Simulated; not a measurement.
System: WTe2/WTe2 (bilayer of trigonal-prismatic sheets, stacked parallel).

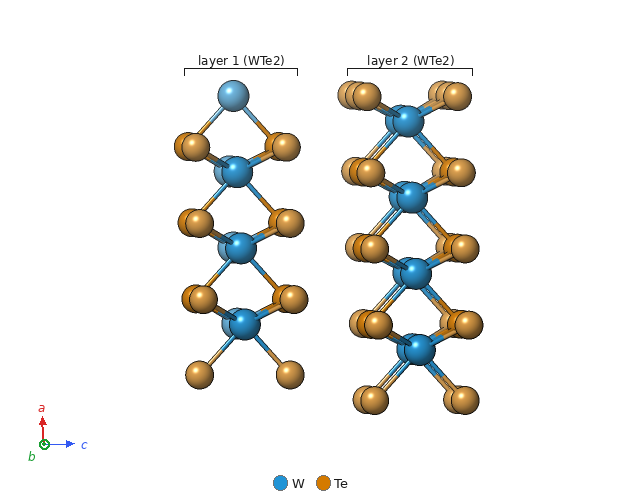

The structure (tungsten blue, tellurium orange). 3×1×1 cells are drawn. Some periodic images of atoms are drawn too.

The cell holds 6 atoms: 2 W and 4 Te. Cell: a = 3.509 Å, b = 3.509 Å, c = 44.300 Å, α = 90.0°, β = 90.0°, γ = 120.0°. Regions: layer 1 (WTe2), 3 atoms (1 W and 2 Te); layer 2 (WTe2), 3 atoms (1 W and 2 Te). Vacuum lies along c.

```xyz
6
Lattice="3.5092 0.0000 0.0000 -1.7546 3.0391 0.0000 0.0000 0.0000 44.3000" Properties=species:S:1:pos:R:3
W     0.0000    2.0261   18.7029
Te    1.7546    1.0130   20.5265
Te    1.7546    1.0130   16.8810
W     0.0000    0.0000   25.5951
Te    0.0000    2.0261   27.4190
Te    0.0000    2.0261   23.7752
```

The structure was relaxed with PBE-D3(BJ). At the settings of the band run the largest force is still 0.16 eV/Å. The runs that relaxed it are not among those shown. Spin-orbit coupling is left out unless a run names it.

Gaps computed with an electronic-structure code without a self-energy: PBE 1.04 eV and HSE06 1.44 eV.

What gap should G0W0 on PBE give (6×6×1 mesh, 696 empty bands, screening to 75 eV, PAW set soft_1 files)?

About 1.47 eV: on its mesh the run moves the gap from 1.11 eV by +0.36 eV. A band edge moves to another state on the way. Among the scalar-relativistic levels given, HSE06 is nearest (−0.03 eV). Bands and cutoff are finite, so the gap is not at the basis limit. The miss can reach some tenths of an eV and take either sign; the mesh is an error of its own. The mesh in the plane is coarse for a sheet; gap and any exciton binding can still move on denser ones. The many-body steps are scalar-relativistic: spin-orbit coupling is not in them.

Wall times of the underlying runs (Te2W, 6 atoms, k-mesh 6×6×1, cutoff 420 eV), all on 8 threads of Intel Xeon at 2.80GHz (Skylake/Cascade Lake), shared host:

| run | level | empty bands | screening cutoff | frequencies | wall time |
| --- | --- | --- | --- | --- | --- |
| SCF and bands | PBE | – | – | – | 9 s |
| G0W0 | PBE | 696 | 75 eV | contour deformation | 8.8 min |
| SCF and bands | HSE06 | – | – | – | 2 min |

[Paths, hosts, dates, memory and timing lines, banners, echoed tables and standing remarks are left out of the program output.]

[Logs are printed without paths, hosts, clocks, repeated set-up lines and the standing remarks that a program may print on its own settings, such as how far it seeks lower states.]

[Runs of the session that timed out or met a known fault of the program may be left out.]

[Cells called generated may have been cut or substituted from an entry of the Crystallography Open Database or the Materials Project.]

[Hosts, paths, dates, database ids (printed as entryN), source tags and the programs' standing remarks are cut or masked in the printed files.]
